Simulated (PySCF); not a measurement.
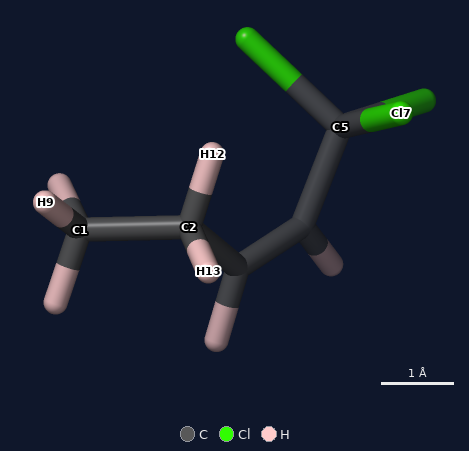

*The structure as given in the input (stick view, seen at a tilt; atoms are numbered from 1 in the order of the input).*

# NMR shielding calculation, with input and output: C5H7Cl3

C5H7Cl3, computed with GIAO HCTH407/pcseg-1 NMR shielding, non-relativistic, gas phase (PySCF 2.14.0).

The geometry comes from this level: GFN2-xTB. Figures and captions count atoms from 1; the log counts them from 0 in places.

Input file
```
{"job": {"kind": "nmr", "xc": "HCTH407", "basis": "pcseg-1", "pop": false}, "charge": 0, "multiplicity": 1}
C     -2.086514     0.605385     0.062703
C     -0.826729     0.081600     0.754027
C     -0.149213    -0.933069    -0.100966
C      1.092870    -0.916879    -0.569602
C      2.105851     0.145308    -0.318704
Cl     1.553040     1.737401    -0.916018
Cl     2.469172     0.304864     1.426731
Cl     3.629551    -0.237357    -1.150733
H     -2.595953     1.318711     0.705060
H     -2.771398    -0.209140    -0.162492
H     -1.824780     1.104001    -0.867418
H     -0.164885     0.912379     0.987943
H     -1.111914    -0.402746     1.692255
H     -0.771449    -1.775107    -0.376086
H      1.447937    -1.727363    -1.188611
```

The first line tells a small driver script what to run in PySCF; the rest is the geometry in Å.

Run on 1 CPU thread, shared host.

Command:
```bash
OMP_NUM_THREADS=1 python <driver script> task.json out
```

Log
```
coarse grid: 14648 points
cycle   1  E = -1575.2640482164  dE =  7.713e-01  |g| = 6.464e-01  |ddm| = 4.237e+00
cycle   2  E = -1574.9528971566  dE =  3.112e-01  |g| = 1.324e+00  |ddm| = 1.959e+00
cycle   3  E = -1575.3567775299  dE = -4.039e-01  |g| = 2.691e-01  |ddm| = 1.504e+00
cycle   4  E = -1575.3756154630  dE = -1.884e-02  |g| = 7.150e-02  |ddm| = 3.864e-01
cycle   5  E = -1575.3766413267  dE = -1.026e-03  |g| = 3.530e-02  |ddm| = 9.561e-02
cycle   6  E = -1575.3769487339  dE = -3.074e-04  |g| = 9.264e-03  |ddm| = 4.769e-02
cycle   7  E = -1575.3769728664  dE = -2.413e-05  |g| = 1.556e-03  |ddm| = 1.464e-02
cycle   8  E = -1575.3769735790  dE = -7.126e-07  |g| = 2.185e-04  |ddm| = 2.674e-03
final grid: 128888 points
cycle   9  E = -1575.3988425300  dE = -6.289e-05  |g| = 6.817e-03  |ddm| = 5.573e-02
cycle  10  E = -1575.3988288148  dE =  1.372e-05  |g| = 1.010e-02  |ddm| = 2.003e-02
cycle  11  E = -1575.3988530198  dE = -2.420e-05  |g| = 3.165e-03  |ddm| = 1.245e-02
cycle  12  E = -1575.3988557041  dE = -2.684e-06  |g| = 5.597e-04  |ddm| = 4.235e-03
cycle  13  E = -1575.3988557794  dE = -7.532e-08  |g| = 1.487e-04  |ddm| = 6.495e-04
cycle  14  E = -1575.3988557843  dE = -4.899e-09  |g| = 5.918e-05  |ddm| = 2.330e-04
cycle  15  E = -1575.3988557853  dE = -9.268e-10  |g| = 1.473e-05  |ddm| = 8.854e-05
```

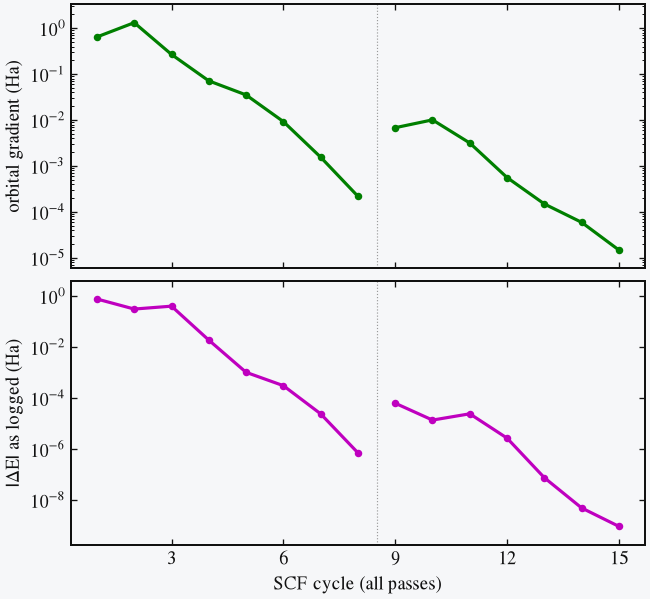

*Convergence of the self-consistent field: orbital gradient and size of the energy change against the SCF cycle. The dotted line marks the change from a coarse to the final integration grid.*

The first 8 cycles use a coarse grid, the final grid takes over at cycle 9, and the field converges after 15 cycles in all.

```
converged SCF energy = -1575.3988557853

GIAO shielding tensors (ppm)
atom      isotropic    diamagn.    paramagn.     s11        s22        s33       span
  0 C      174.807     244.788     -69.981    163.688    168.846    191.887     28.199
  1 C      160.652     245.391     -84.739    146.729    162.689    172.537     25.808
  2 C       45.952     253.699    -207.747    -59.895     45.309    152.441    212.336
  3 C       55.038     252.567    -197.529    -31.454     77.939    118.629    150.083
  4 C       61.563     241.775    -180.212     40.377     67.555     76.757     36.380
  5 Cl     377.116    1146.879    -769.763     89.062    137.299    904.986    815.923
  6 Cl     366.911    1146.243    -779.332     75.854    130.874    894.004    818.149
  7 Cl     395.244    1145.760    -750.516     95.236    179.279    911.216    815.981
  8 H       30.459      27.556       2.903     26.268     27.870     37.237     10.969
  9 H       30.815      28.524       2.291     26.958     28.606     36.882      9.924
 10 H       30.713      28.884       1.829     26.079     30.641     35.419      9.341
 11 H       28.341      29.397      -1.056     23.765     26.951     34.308     10.544
 12 H       29.726      28.673       1.053     25.376     28.457     35.344      9.968
 13 H       25.960      31.295      -5.335     23.875     25.099     28.905      5.029
 14 H       25.320      30.543      -5.223     22.353     23.755     29.851      7.498
```

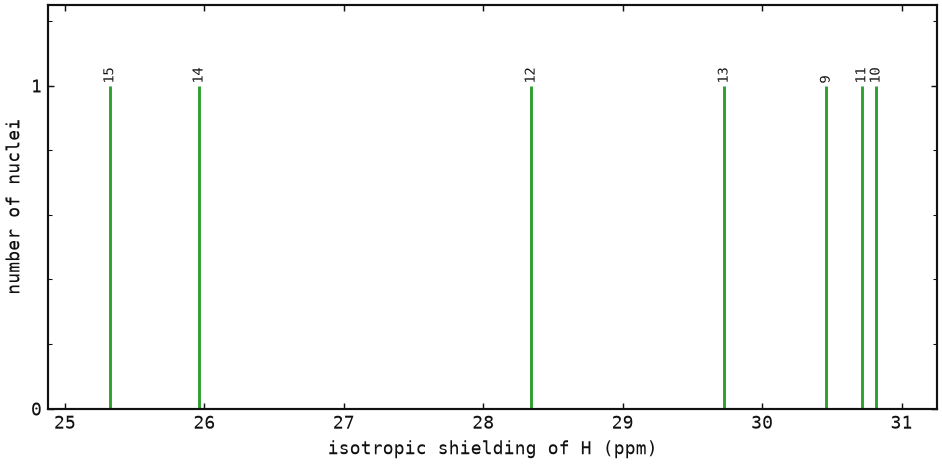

*Isotropic shieldings of the hydrogen nuclei in this fixed geometry, labelled by atom number; shielding grows to the right, so chemical shift grows to the left.*

The least shielded is H15 (25.3 ppm), the most shielded H10 (30.8 ppm).

Results in brief

```json
{"quantity": "outcome", "value": "converged"}
{"quantity": "total energy", "value": "−1575.398856 hartree"}
{"quantity": "HOMO", "value": "−6.89 eV"}
{"quantity": "LUMO", "value": "−2.28 eV"}
{"quantity": "dipole moment", "value": "2.53 D"}
{"quantity": "isotropic shielding, C", "value": "46.0 to 174.8 ppm"}
{"quantity": "isotropic shielding, Cl", "value": "366.9 to 395.2 ppm"}
{"quantity": "isotropic shielding, H", "value": "25.3 to 30.8 ppm"}
{"quantity": "wall time", "value": "27 s"}
{"quantity": "peak memory", "value": "0.77 GiB"}
```

Settings chosen away from the usual ones: HCTH407/pcseg-1.

Hardware used: one thread of Arm Neoverse V2. The machine was shared with other jobs.
